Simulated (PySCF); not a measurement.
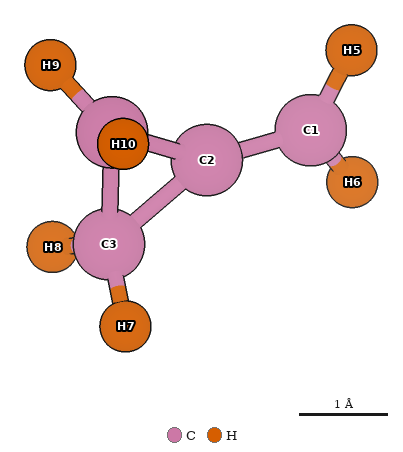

Starting structure of C$_{4}$H$_{6}$. A ball-and-stick model, seen at a tilt.

The start comes from GFN2-xTB. Its atoms were then displaced at random by about 0.01 Å.

Theory: PBE0-D3(BJ)/def2-TZVP geometry optimisation, gas phase in PySCF.

```xyz
10

C     1.6203   -0.5108   -0.0292
C     0.3439   -0.1090   -0.0111
C    -1.0891   -0.4684   -0.0377
C    -0.5944    0.9859    0.0537
H     2.4076    0.2182   -0.0009
H     1.8695   -1.5216   -0.0995
H    -1.4902   -0.9271    0.8500
H    -1.4880   -0.8119   -0.9595
H    -0.7651    1.6198   -0.7909
H    -0.7641    1.5040    1.0040
```

Question: Predict the outcome.

Answer: C3 moves most after the best rigid fit: 0.027 Å. By element the largest moves are C 0.027 Å, H 0.023 Å. Some distances before and after: C1–H6 1.044 → 1.085 Å, C1–C2 1.338 → 1.314 Å, C3–H8 1.062 → 1.085 Å, C2–C3 1.478 → 1.458 Å. Among the angles between lasting bonds that change: C2–C4–H9 121.2° → 118.6°. After 10 geometry steps the energy has fallen by 8.56 kJ/mol. The run took 82 s on 1 thread of Arm Neoverse V1, on a shared host.

The structure at the end:

```xyz
10

C     1.6046   -0.4924   -0.0357
C     0.3482   -0.1072   -0.0085
C    -1.0634   -0.4725   -0.0312
C    -0.6151    0.9847    0.0636
H     2.4139    0.2283    0.0109
H     1.8705   -1.5415   -0.1064
H    -1.4966   -0.9249    0.8548
H    -1.5010   -0.8060   -0.9667
H    -0.7562    1.6115   -0.8109
H    -0.7545    1.4993    1.0091
```
